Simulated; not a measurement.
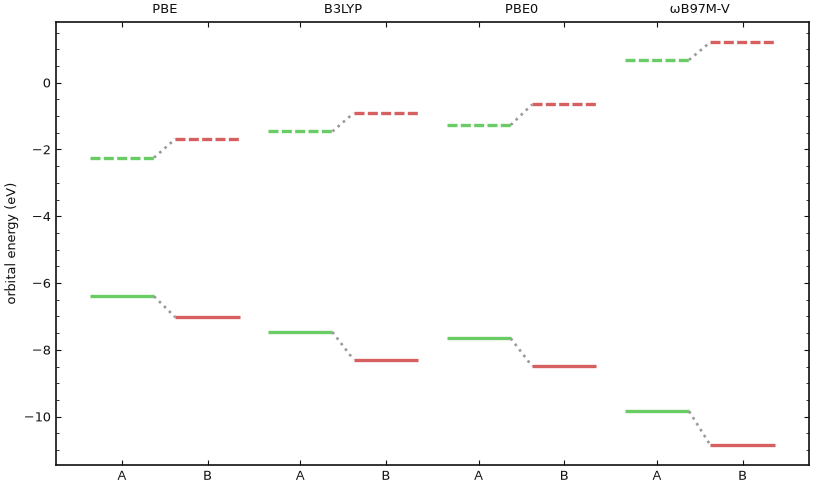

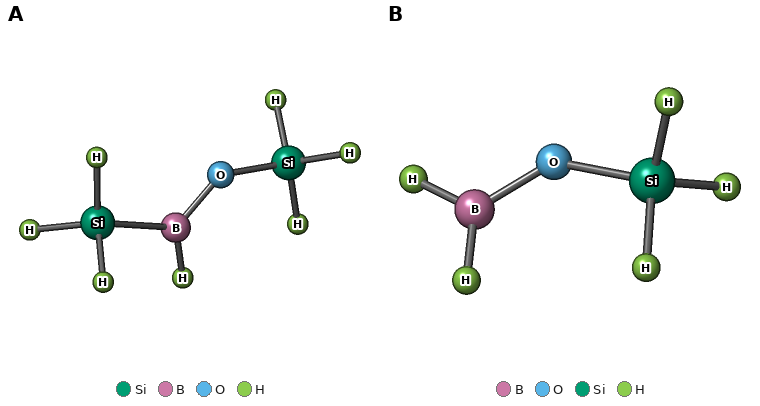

One change: A, BSi₂H₇O (SMILES [SiH3]BO[SiH3]), becomes B, BSiH₅O (SMILES BO[SiH3]). SiH₃ on B is replaced by H. HOMO (solid) and LUMO (dashed) computed in def2-TZVPP at PBE0-D4/def2-TZVP geometries, both minima by their frequencies, gas phase. Empty levels above zero depend strongly on the basis.

**What does the change do to HOMO and LUMO?**

PBE: the HOMO falls by 0.63 eV, the LUMO rises by 0.56 eV, and the separation goes from 4.15 to 5.35 eV. B3LYP: the HOMO falls by 0.84 eV, the LUMO rises by 0.55 eV, and the separation goes from 6.00 to 7.39 eV. PBE0: the HOMO falls by 0.84 eV, the LUMO rises by 0.62 eV, and the separation goes from 6.39 to 7.84 eV. ωB97M-V: the HOMO falls by 1.02 eV, the LUMO rises by 0.54 eV, and the separation goes from 10.52 to 12.08 eV.

**Do the functionals agree on the effect?**

They agree on the direction for both levels; the HOMO shift lies between −1.02 and −0.63 eV and the LUMO shift between 0.54 and 0.62 eV, while the separations themselves differ by up to 6.7 eV between functionals.

Note: one conformer of each flexible molecule.
